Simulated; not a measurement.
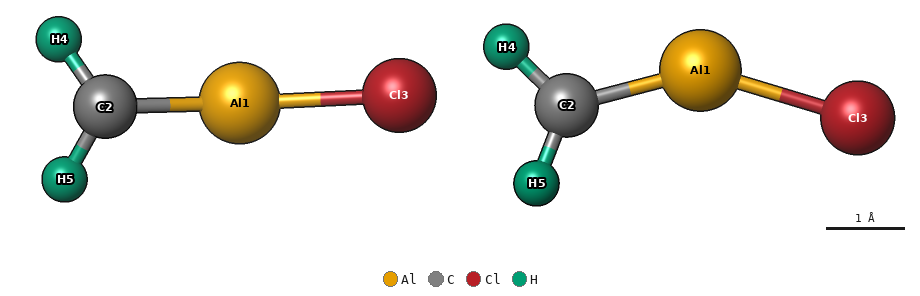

Two geometries of CH$_{2}$AlCl, drawn at one scale. One is the start of a relaxation, the other its converged end. A ball-and-stick model, seen face on.

Theory: RKS PBE0-D4/def2-TZVP. (force threshold 0.005 eV/Å; at most 200 steps)

Q: Which geometry has the lower energy?

A: The left one is the relaxed one. It is one of the separated products of a reaction. The atom that moves furthest after the best rigid fit is Al1 (0.45 Å). Largest moves by element: Al 0.45 Å, Cl 0.30 Å, C 0.20 Å, H 0.19 Å. Among the contacts that change: Al1–Cl3 2.119 → 2.079 Å, Al1–C2 1.789 → 1.809 Å, C2–H5 1.084 → 1.091 Å. Bond angles that change, for instance: Al1–C2–H5 126.1° → 115.7°, C2–Al1–Cl3 148.0° → 155.9°, Al1–C2–H4 120.4° → 115.7°. Over 7 accepted moves (8 points after the start) the energy falls by 32.5 kJ/mol. Largest force component: 1.1 eV/Å at the start, 0.0044 eV/Å at the end. The line search rejected the trial step at point 4 of the run, counted from 0.

Cost: the PBE0-D4/def2-TZVP relaxation behind this (5 atoms in its input) took 6.5 s (wall time) on 8 threads of Arm Neoverse V1. Command: `dft run in.yaml --threads 8 --pin off --events-out ev --progress --plain --max-ram 19148MiB`. The host was shared with other jobs. The program was a development build.
